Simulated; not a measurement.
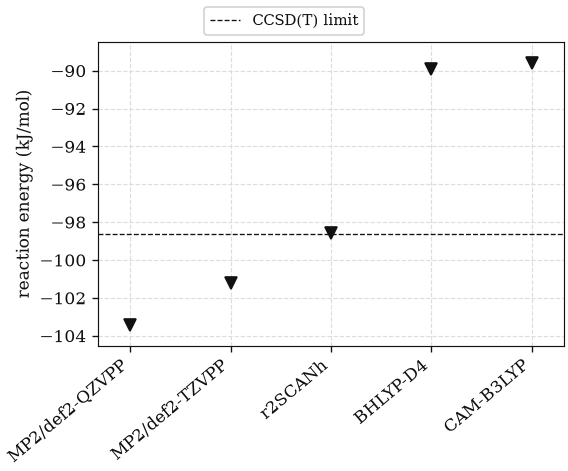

Electronic reaction energy of CH₈OSSi₂ (CO[SiH]([SiH3])S) + CH₈GeOSi (CO[SiH2][GeH3]) → C₂H₁₀GeOSi (CO[SiH](C)[GeH3]) + Si₂H₆SO (O[SiH]([SiH3])S) (SMILES in brackets) at several levels (functionals in def2-TZVPP unless a basis is named), isolated molecules at PBE0-D4 triple-zeta geometries, minima by their frequencies, no zero-point or thermal terms. The line is frozen-core CCSD(T) at the basis limit (MP2 extrapolated from triple and quadruple zeta, plus CCSD(T) less MP2 in a smaller set). No dispersion term is added to r2SCANh and CAM-B3LYP. The distance of MP2/def2-QZVPP and MP2/def2-TZVPP to the limit includes basis error. The limit lies 4.0 kJ/mol from CCSD(T)/def2-TZVPP, so the line itself is uncertain by a part of that.

> Which level comes closest to the line (CCSD(T) limit), and which misses most?

Closest r2SCANh (−98.6 kJ/mol), against −98.6 kJ/mol; farthest CAM-B3LYP (−89.6 kJ/mol).

> Give the values.

| level | kJ/mol | less CCSD(T) limit |
| --- | --- | --- |
| MP2/def2-QZVPP | −103.4 | −4.8 |
| MP2/def2-TZVPP | −101.2 | −2.6 |
| r2SCANh | −98.6 | 0.1 |
| BHLYP-D4 | −89.9 | 8.7 |
| CAM-B3LYP | −89.6 | 9.0 |
| CCSD(T) limit | −98.6 | 0.0 |

Known limits of this run: no scalar relativity up to krypton; outer-core shells are correlated without core-valence functions, which makes the correlated values less sure; one conformer of each flexible molecule.
